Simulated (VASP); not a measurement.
# Bands of 2H-MoSe₂ bilayer along high-symmetry lines, by element

2H-MoSe₂ bilayer; a = 3.279 Å in the plane. Calculated in VASP with the PBE functional (a plane-wave cutoff of 350 eV and 12 × 12 × 1 k-points). The size of the dots shows how much of each state lies on each element, as shares of the weight projected on atoms.

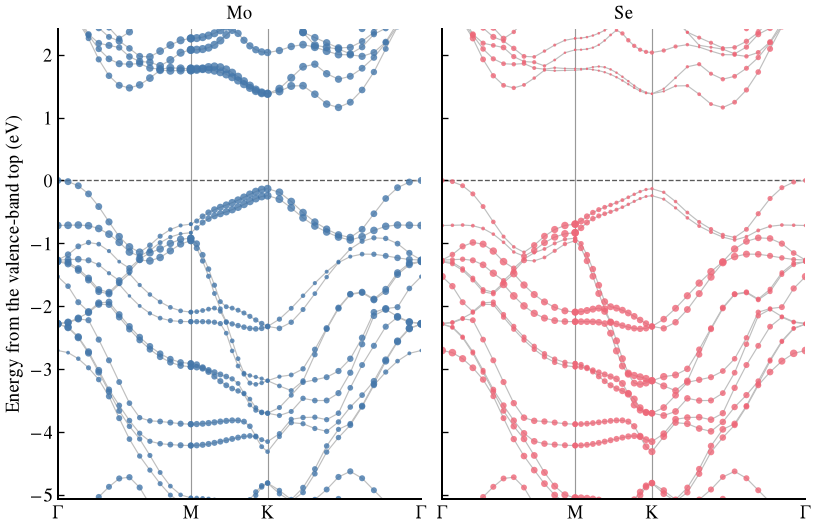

At the valence-band top, at Γ, 68 % of the weight lies on Mo and 32 % on Se. At the conduction-band bottom, between K and Γ (about 46 % of the way from K), 75 % of the weight lies on Mo and 25 % on Se. On the lines shown, the highest filled state is at Γ, the lowest empty one between K and Γ (about 46 % of the way from K). That makes an indirect gap of 1.16 eV. Vertical transitions start at 1.51 eV, at K. PBE as a rule gives too small a gap, so the measured one is probably larger. Spin–orbit coupling isn't included.

Run time: 18 s on 4 MPI ranks of Intel Xeon 6975P-C (Granite Rapids), shared host (VASP, SCF and bands, PBE+D3(BJ), MoSe2, 6 atoms, k-mesh 12×12×1, cutoff 350 eV).
